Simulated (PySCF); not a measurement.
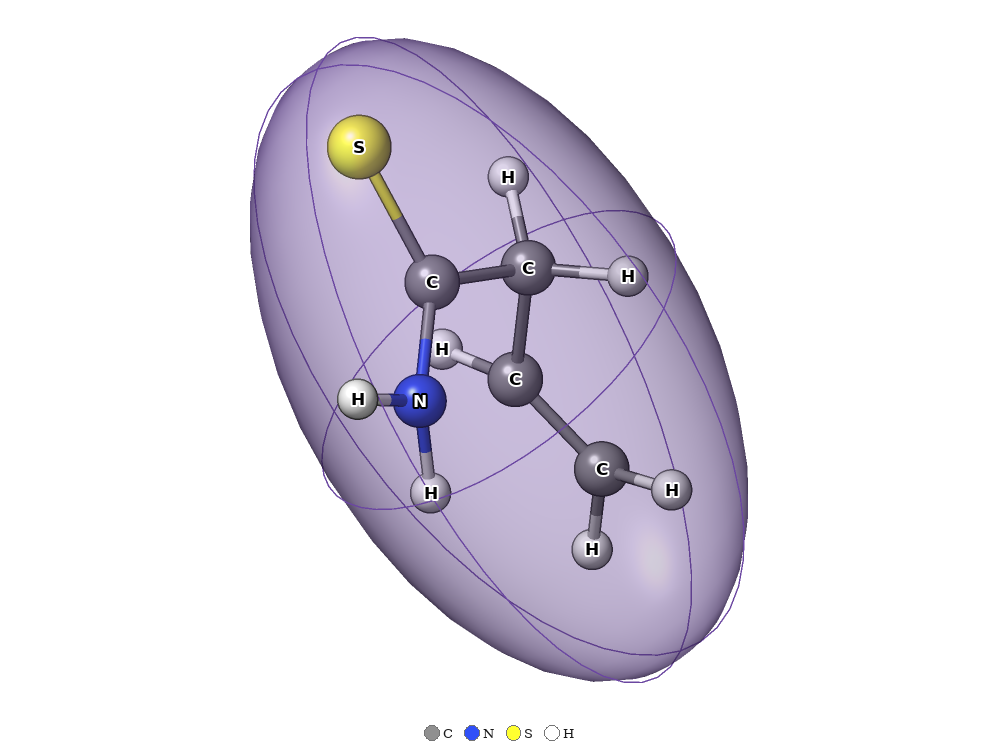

The ellipsoid shows the static dipole polarisability: its half-axes are proportional to the principal values. Geometry: a distorted geometry made from a computed GFN2-xTB structure, not a minimum. Computed with PBE0/def2-SVPD (PySCF 2.14.0).

**How large and how anisotropic is the polarisability?**

Principal values 60.1, 73.8, 114.6 bohr³; mean 82.9 bohr³ (12.28 Å³); anisotropy 49.1 bohr³, so the longest axis is 1.91 times the shortest.

The TDDFT PBE0/def2-SVPD run behind this (13 atoms in its input) took 14 s of wall time on one thread (processor not recorded).
